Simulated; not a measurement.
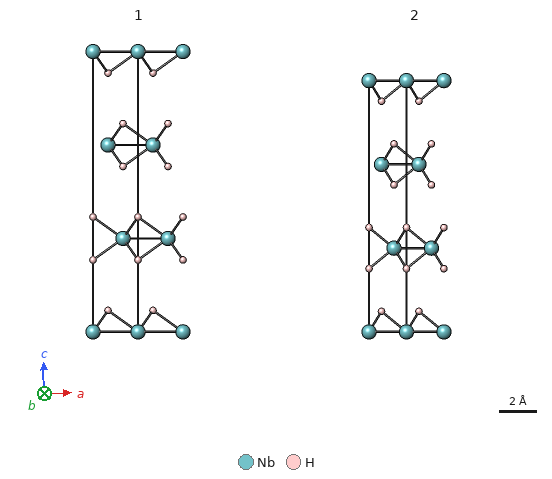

Two geometries of crystalline NbH$_{2}$ (built on the 3R molybdenite_160 type) (coarse preliminary run), drawn at one scale. One is the start of a relaxation, the other its converged end. Style: ball-and-stick. Shown: the conventional cell (3 times the calculation's cell), repeated 2 × 1 × 1 with one cell outlined, along the b axis. Lengths and directions refer to the drawn axes.

Method: DFT PBE, scalar-relativistic, plane waves, PAW. Settings: plane-wave cutoff 420 eV; k-point mesh 12 × 12 × 12; occupations gaussian; smearing width 0.1 eV; no spin polarisation; cell and atoms relaxed; force threshold 0.04 eV/Å; at most 70 steps.

Q: Which geometry has the lower energy?

A: Structure 1 is the relaxed one. Case: 3R molybdenite type (R3m, No. 160). After 9 accepted moves (11 points after the start) the energy has fallen by 1147 meV per atom. Largest force component: 3.3 eV/Å at the start, 0.0062 eV/Å at the end. Pressure: 109.10 GPa at the start and −0.18 GPa at the end. The SCF was repeated twice at an unchanged geometry on a basis and grid sized afresh for the cell, which shifted the energy by 17.4 meV per atom at most. The largest moves relative to the cell, 0.080 Å, are those of H atoms. Largest moves by element: H 0.080 Å, Nb 0.001 Å. The drawn cell changes as follows: a = b 2.393 → 2.873 Å (+20.1 %), c 13.898 → 15.504 Å (+11.6 %); the volume changes by +60.8 %. Some distances before and after: Nb–Nb 2.393 → 2.873 Å, H–Nb 1.789 → 2.040 Å. Bond angles that change, for instance: Nb–H–Nb 84.0° → 89.5°, Nb–H–Nb 84.0° → 89.5°. The space group stays R3m (No. 160).

Run time: the PBE cell relaxation behind this (3 atoms in its input) took 1.8 min of wall time on one thread of AMD EPYC 7R43 (Zen 3), with a peak memory of 0.44 GiB. Command: `dft run input.yaml --threads 1 --pin off --max-ram 2560MiB --backend cpu --events-out ev --progress --plain --runs-dir out`. The host was shared, and the program was a development build.
